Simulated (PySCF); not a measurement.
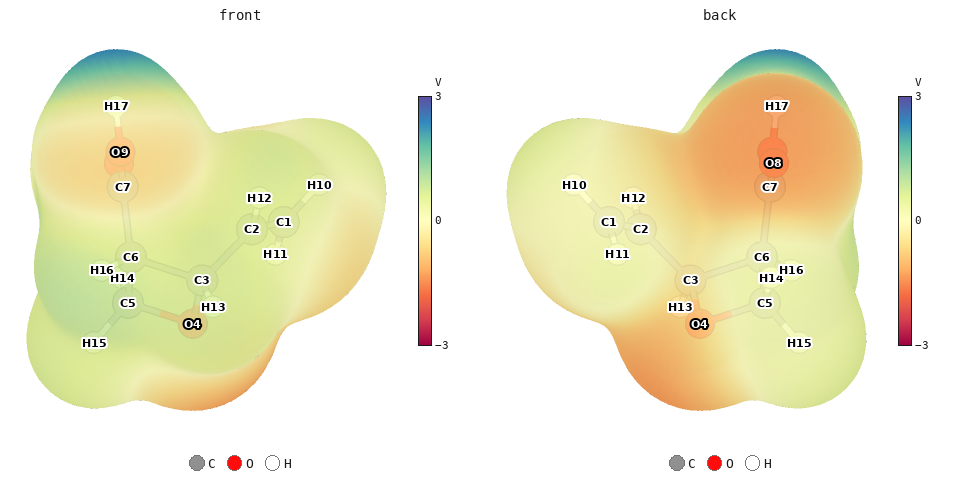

*C$_{6}$H$_{8}$O$_{3}$. The molecular electrostatic potential painted on the density surface at 0.001 e/bohr³, seen from the front and from behind; the colour scale runs from red (negative) to blue (positive).*

Geometry: GFN2-xTB.

These are results of PBE0/def2-SVPD, SCF density, gas phase in PySCF 2.14.0, not measurements.

```xyz
17

C     2.1849   -0.7322    0.6027
C     1.1592   -0.9109   -0.2066
C     0.3534    0.2103   -0.7834
O     0.8054    1.5204   -0.4415
C    -0.3893    1.8164    0.2804
C    -1.0159    0.4712   -0.0892
C    -1.3249   -0.4492    1.0596
O    -1.0373   -0.2603    2.2088
O    -1.9720   -1.5446    0.6430
H     2.7428   -1.5576    1.0087
H     2.5015    0.2606    0.8732
H     0.8196   -1.8954   -0.5006
H     0.2691    0.0922   -1.8717
H    -0.2028    1.9272    1.3526
H    -0.8928    2.7030   -0.1118
H    -1.8614    0.5006   -0.7745
H    -2.1468   -2.1396    1.3900
```

**Describe the electrostatic potential map.**

The most negative region (about −1.4 V) lies over O4 and O8, the most positive (about +2.3 V) over H17.

Cost: the TDDFT PBE0/def2-SVPD run behind this (17 atoms in its input) took 58 s (wall time) on one thread of Intel Xeon at 2.6 GHz, with a peak memory of 1 GiB. The host was shared, so the time is rough.
